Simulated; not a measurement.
# Barriers and T(E) in SiC/WS2/NbC, part 4 of 5

Is SiC/WS2/NbC a contact for electrons or for holes? The semiconductor is SiC zinc blende(111), undoped, with its far face capped by hydrogen, and the metal is NbC rock salt(111), with WS2 3R layers between them (two layers in the relaxed core). After relaxation the nearest pair at the metal is C–S at 2.94 Å, at a slant, too long for a bond. The common net has a side of 3.097 Å, which strains the semiconductor by +0.0 %, the layer between by -2.3 % and the metal by -2.7 %, against typed lattice constants near PBE's. The first steps treat the bulk crystals alone.

PBE+D3(BJ) DFT, plane waves, PAW files (the session's first sound run).

So far. Step 4 (Relaxation): The largest force component on a free atom ends at 0.031 eV/Å. The work functions of the outer faces are 2.01 and 6.81 eV.

## (5) The contact's transmission, atomic planes in the barrier 6, gap between the electrodes 13.95 Å

This step: PBE DFT, plane waves, PAW files; ballistic transmission by layer matching between semi-infinite leads.

System of this step: SiC/WS2/NbC. The cell holds 35 atoms: 14 C, 7 Si, 4 S, 2 W, 7 Nb and 1 H. Cell: a = 3.097 Å, b = 3.097 Å, c = 61.432 Å, α = 90.0°, β = 90.0°, γ = 120.0°. Regions: left electrode, 14 atoms (7 C and 7 Si); barrier, 6 atoms (4 S and 2 W); right electrode, 14 atoms (7 C and 7 Nb). Vacuum lies along c.

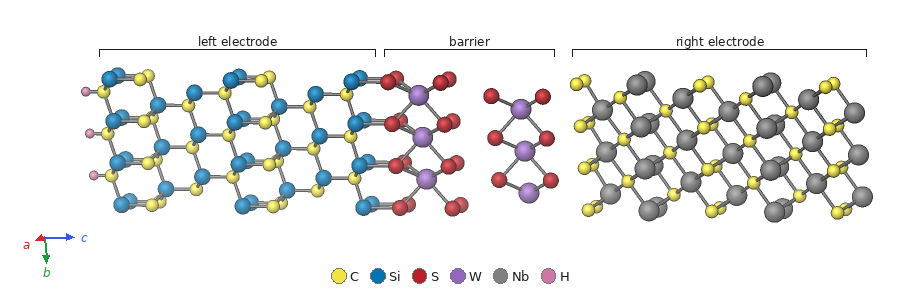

The cell of this step (carbon yellow, silicon blue, sulfur red, tungsten purple, niobium grey, hydrogen pink). Bonds to atoms that aren't drawn are left out. 1×3×1 cells are drawn. Some periodic images of atoms are drawn too.

The semiconductor is one lead and the metal the other. The lead's open channels mark its band edges against the Fermi level.

Input file input.yaml:

```yaml
crystal:
  lattice:
    - [3.097, 0.0, 0.0]
    - [-1.5485, 2.6820806755, 0.0]
    - [0.0, 0.0, 61.4317239165]
  atoms:
    - { symbol: C, position: [0.66666667, 0.33333333, 0.1318536984] }
    - { symbol: Si, position: [0.0, 0.0, 0.14198899] }
    - { symbol: C, position: [0.0, 0.0, 0.1726690314] }
    - { symbol: Si, position: [0.33333333, 0.66666667, 0.1828043229] }
    - { symbol: C, position: [0.33333333, 0.66666667, 0.2134843644] }
    - { symbol: Si, position: [0.66666667, 0.33333333, 0.2236196559] }
    - { symbol: C, position: [0.66666667, 0.33333333, 0.2542996974] }
    - { symbol: Si, position: [0.0, 0.0, 0.2644349889] }
    - { symbol: C, position: [0.0, 0.0, 0.2951150304] }
    - { symbol: Si, position: [0.33333333, 0.66666667, 0.3052503219] }
    - { symbol: C, position: [0.33333333, 0.66666667, 0.3359303633] }
    - { symbol: Si, position: [0.66666667, 0.33333333, 0.3460656548] }
    - { symbol: C, position: [0.66666667, 0.33333333, 0.377230345] }
    - { symbol: Si, position: [0.0, 0.0, 0.3863527148] }
    - { symbol: S, position: [0.0, 0.0, 0.4231210589] }
    - { symbol: W, position: [0.66666667, 0.33333333, 0.4500425095] }
    - { symbol: S, position: [0.0, 0.0, 0.47624466] }
    - { symbol: S, position: [0.66666667, 0.33333333, 0.5233109555] }
    - { symbol: W, position: [0.33333333, 0.66666667, 0.5492767666] }
    - { symbol: S, position: [0.66666667, 0.33333333, 0.575395754] }
    - { symbol: C, position: [0.0, 0.0, 0.613416228] }
    - { symbol: Nb, position: [0.33333333, 0.66666667, 0.6315950491] }
    - { symbol: C, position: [0.66666667, 0.33333333, 0.6534080377] }
    - { symbol: Nb, position: [0.0, 0.0, 0.6745575215] }
    - { symbol: C, position: [0.33333333, 0.66666667, 0.6957070053] }
    - { symbol: Nb, position: [0.66666667, 0.33333333, 0.7168564891] }
    - { symbol: C, position: [0.0, 0.0, 0.7380059728] }
    - { symbol: Nb, position: [0.33333333, 0.66666667, 0.7591554566] }
    - { symbol: C, position: [0.66666667, 0.33333333, 0.7803049404] }
    - { symbol: Nb, position: [0.0, 0.0, 0.8014544242] }
    - { symbol: C, position: [0.33333333, 0.66666667, 0.822603908] }
    - { symbol: Nb, position: [0.66666667, 0.33333333, 0.8437533918] }
    - { symbol: C, position: [0.0, 0.0, 0.8649028756] }
    - { symbol: Nb, position: [0.33333333, 0.66666667, 0.8860523594] }
    - { symbol: H, position: [0.66666667, 0.33333333, 0.1139476406] }
kpoints:
  mp_grid: { grid: [12, 12, 1] }
scf:
  occupations: { method: fermi_dirac, width: 0.1 }
  max_iter: 150
hamiltonian:
  xc: pbe
efield:
  axis: 3
  dipole_correction: true
output:
  transmission:
    kmesh: [18, 18]
    e_range: [-2.5, 2.5]
    de: 0.05
    leads: [[5, 7], [27, 29]]
  dos: { projected: true, e_range: [-6, 5], de: 0.05 }
  write_potential: true
  write_density: true
  volumetric_format: npy
```

Command:

```sh
$ dft run input.yaml --threads 4 --pin off --max-ram 16384MiB --backend cpu --events-out ev --progress --plain --runs-dir out
```

Numbers of over 12 decimals in the logs are rounded to 6 here.

What it wrote:

```text
[...]
Crystal: 35 atoms, lattice volume = 510.277 Å³
Basis set: ecut = 420 eV, 9901 PW (Γ)
Bands: 149, of which v1, the nominal top of the filled ones, is band 114 counted from 1 (113 counted from 0)
Symmetry: 6 space group operations
[...]
k-points: 19 of 144 (time reversal used)
[...]
SCF iter   1: F=—  HF=-64234.209851 eV  |F-HF|=—  |Δ(HF+E_count)|=         —  Δρ=1.56e-2  dr2=4.14e2  ethr=1.77e-3  p=-0.190 e·Å  D=-6.73e-2 V/Å  ΔV_dip=4.13 eV  dr2_dipole=5.32e2  V_vac-E_F(+/−)=5.08/0.96 eV  ⟨swp⟩=8.3  Hψ=15074  notcnv=0  defer=11
[...]
SCF iter  14: F=-64232.742868 eV  HF=-64232.742868 eV  |F-HF|=6.27e-8  |Δ(HF+E_count)|=   2.91e-8  Δρ=1.36e-6  dr2=5.42e-8  ethr=4.39e-11  p=-0.083 e·Å  D=-2.96e-2 V/Å  ΔV_dip=1.82 eV  dr2_dipole=1.59e-8  V_vac-E_F(+/−)=4.56/2.79 eV  ⟨swp⟩=14.2  Hψ=10492  notcnv=0
WARN: efield: at this solve's end the planar-averaged density reaches 2.02e-3 e/Å³ inside the ramp window [0.9337, 0.0663] (bound 1e-5 e/Å³); the window's nearer edge stands 2.93 Å from this solve's nearest atom along the axis. Its work functions, free energy, forces, stress, dipole, levels and responses can be off, and this figure does not tell by how much. The cell may have no vacuum along `efield.axis`. A short vacuum, a low `basis.ecutwfc` or `basis.ecutrho_ratio` and negative occupations (`scf.occupations.method`) can put density there. See the manual's quickstart, § The vacuum guard
SCF 1 converged in 14 iterations: F = -64232.742868 eV  dr2 = 5.42e-8
[...]
transmission: 221 of 2183 steps passed
transmission: 437 of 2183 steps passed
[...]
transmission: 2183 of 2183 steps passed
WARN: The output density's exchange-correlation potential varies sharply where the density is thin. Do not read a vacuum level from v_tot or v_xc, or from such a field of the output density. On a cell that repeats whose density bears no net charge and no dipole along the vacuum's axis use v_es (v_loc + v_h of the components); under efield.dipole_correction with no amplitude use v_es + v_field, which holds any externa [...]
SCF converged after 14 iterations
Free energy (F): -64232.742868 eV
[...]
Internal energy: -64232.432759 eV  (E = F + TS)
E sigma→0 (E₀):  -64232.587813 eV
Entropy (-TS):   -0.310109 eV (-8.860 meV/atom)
Fermi energy:    10.675594 eV
Dipole field:    D = -0.029489 V/Å  (p = -0.083157 e·Å, saw-weighted, corrected)
Work function:   Φ+ = 4.5597 eV (in doubt: plateau slope 3.1e-1 eV/Å)   Φ− = 2.7947 eV
[...]
Vacuum region:   at the solve's end the planar-averaged density reaches 2.02e-3 e/Å³ inside the ramp window [0.9337, 0.0663] (bound 1e-5 e/Å³)
[...]
--- Band table (eV; the first three rows and the last of 19) ---
  k-point 0: bands = [... 110 lower, 10.2356, 10.2356, 10.3187, 10.4661, 10.4661, 10.7261, 10.8538, 10.8538, ... 31 higher]
  k-point 1: bands = [... 110 lower, 9.9988, 10.0419, 10.2949, 10.4092, 10.6330, 10.7648, 11.1457, 11.2043, ... 31 higher]
  k-point 2: bands = [... 110 lower, 9.6761, 9.9920, 10.0817, 10.3062, 10.5332, 10.8178, 10.8716, 11.0852, ... 31 higher]
  k-point 18: bands = [... 110 lower, 10.2252, 10.6059, 10.8980, 11.1931, 11.5176, 11.6903, 11.6923, 11.7222, ... 31 higher]
--- Transmission ---
  basis      : 73 plane waves across, 59 finite elements along
  points     : 37, standing for a mesh of 18 x 18
  energies   : 101 from -2.500000 to 2.500000 eV about the Fermi level, 0.050000 eV apart; the leads are filled to 0.000000 eV, and channels, transmission and decay are at 0.000000 eV
  crystal 0  : C1Si1, at the sites [5, 7], period 2.5074 Å, over 15.04 Å; its Hamiltonian steps by up to 141.1 meV: too much for a lead, lay more layers or, if its atoms are ordered, name the step of that order
    offset         : up to 0.0000 Å between an atom of the period and one for which it stands
    channels       : 2.777778e-2 a spin
    conductance    : none, the energies end too early or step too widely for 300 K: set another output.transmission.e_range or a lower de, or, where they end at an eighth of basis.ecutwfc, a higher one
    slowest decay  : 0.0866 /Å at (0.4444, 0.0556)
  crystal 1  : Nb1C1, at the sites [27, 29], period 2.5985 Å, over 15.59 Å; its Hamiltonian steps by up to 34.2 meV: too much for a lead, lay more layers or, if its atoms are ordered, name the step of that order
[...]
channels       : 1.129630e0 a spin
[...]
slowest decay  : 0.0857 /Å at (0.3333, 0.2778)
  junction   : crystal 0 to crystal 1, 16.88 to 46.52 Å
    transmission   : 9.879226e-7 a spin
[...]
```

Run time: 2 min. Hardware: 4 threads of Intel Xeon Platinum 8488C (Sapphire Rapids), shared host; peak memory 2.9 GiB; 7.8 min of CPU time.

Numbers from this step:

| Property | Result |
| --- | --- |
| free energy | -64232.7429 eV |
| Fermi energy | 10.68 eV |
| level to which the leads are filled | 0 eV from the Fermi level |
| transmission at the Fermi level (a spin, zone mean) | 9.88e-7 |
| channels of the lower lead | 0.02778 |
| channels of the upper lead | 1.130 |
| potential step in the lower lead | 141.1 meV |
| potential step in the upper lead | 34.2 meV |

One spin. Transmission, zone mean against energy, zero at the Fermi level:

```tsv
energy (eV)	transmission, zone mean
-2.5000	0.0223
-2.2500	0.0290
-2.0000	0.00242
-1.7500	2.7e-4
-1.5000	1.9e-31
-1.2500	0
-1.0000	0
-0.7500	0
-0.5000	0
-0.2500	0
0.0000	9.9e-7
0.2500	2.7e-6
0.5000	3.8e-5
0.7500	2.1e-4
1.0000	1.3e-4
1.2500	1.9e-4
1.5000	8.4e-4
1.6000	0.0286
1.7500	0.0149
1.8000	0.0352
1.9000	0.0476
2.0000	0.00887
2.2500	0.0578
2.3000	0.0895
2.5000	0.157
```

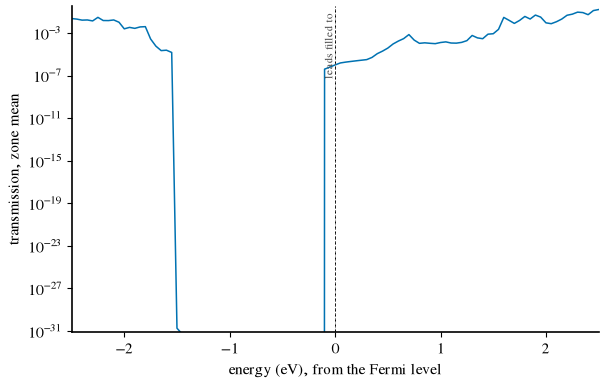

Transmission, zone mean against energy.

One spin. The open channels, zone mean by energy, zero at the Fermi level:

```tsv
energy (eV)	lower lead	upper lead
-2.5000	1.03	0.667
-2.2500	0.713	0.444
-2.0000	0.472	0.315
-1.7500	0.287	0.370
-1.5000	0.0401	0.441
-1.2500	0	0.620
-1.0000	0	0.824
-0.7500	0	0.929
-0.5000	0	1.08
-0.2500	0	1.15
0.0000	0.0278	1.13
0.2500	0.0648	1.33
0.5000	0.120	1.41
0.7500	0.176	1.47
1.0000	0.269	1.75
1.2500	0.343	1.71
1.5000	0.398	1.64
1.7500	0.528	1.91
2.0000	0.602	2.28
2.2500	0.676	1.87
2.5000	0.861	1.69
```

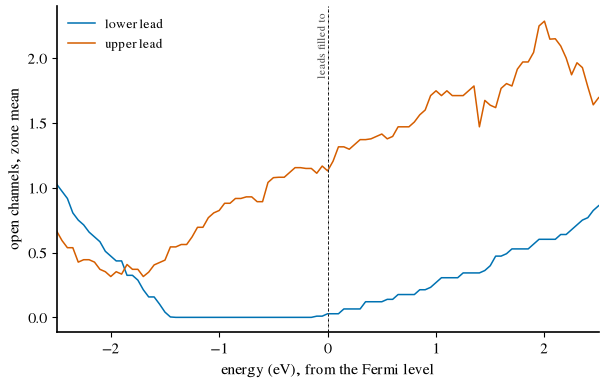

Open channels, zone mean, plotted against energy.

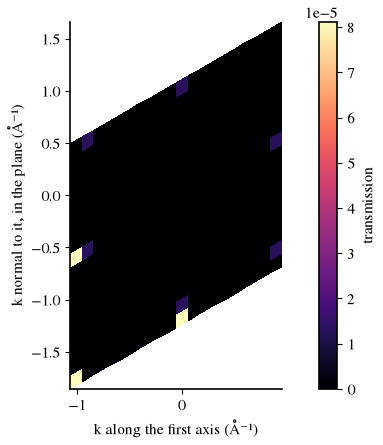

Transmission over k1 and k2. At 0.0000 eV from the Fermi level.

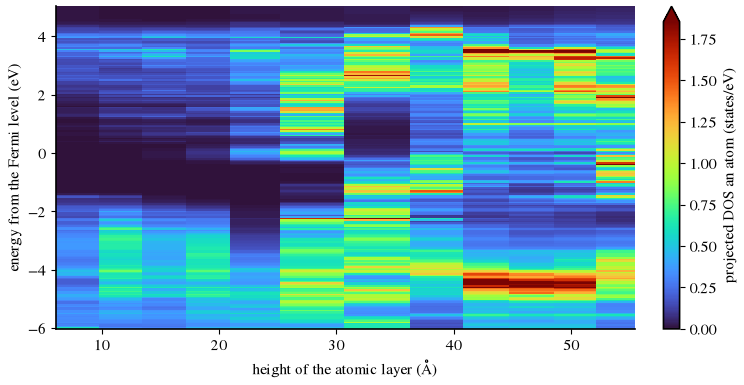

Projected DOS an atom over height of the atomic layer and energy from the Fermi level. Layers: H C Si C Si C Si C Si C Si C Si C Si S W S S W S C Nb C Nb C Nb C Nb C Nb C Nb C Nb; projections on atoms miss part of the total, and the computed bands can run out at the top of the range; a column is the mean of 3 neighbouring layers, the last of those left over.

The semiconductor's channels close between -1.45 and -0.10 eV. In the worse lead the potential repeats within 141 meV, which the program flags as too much for a lead, so a field runs through the lead, as a polar stacking gives, or the lead is short. At one or more of this run's solves the program warned of density in the dipole ramp over its bound, where dipole, forces and levels can be off.

[end of part 4 of 5]

[Logs are printed without paths, hosts, clocks, repeated set-up lines and the standing remarks that a program may print on its own settings, such as how far it seeks lower states.]

[Hosts, paths, dates, database ids (printed as entryN), source tags and the programs' standing remarks are cut or masked in the printed files.]
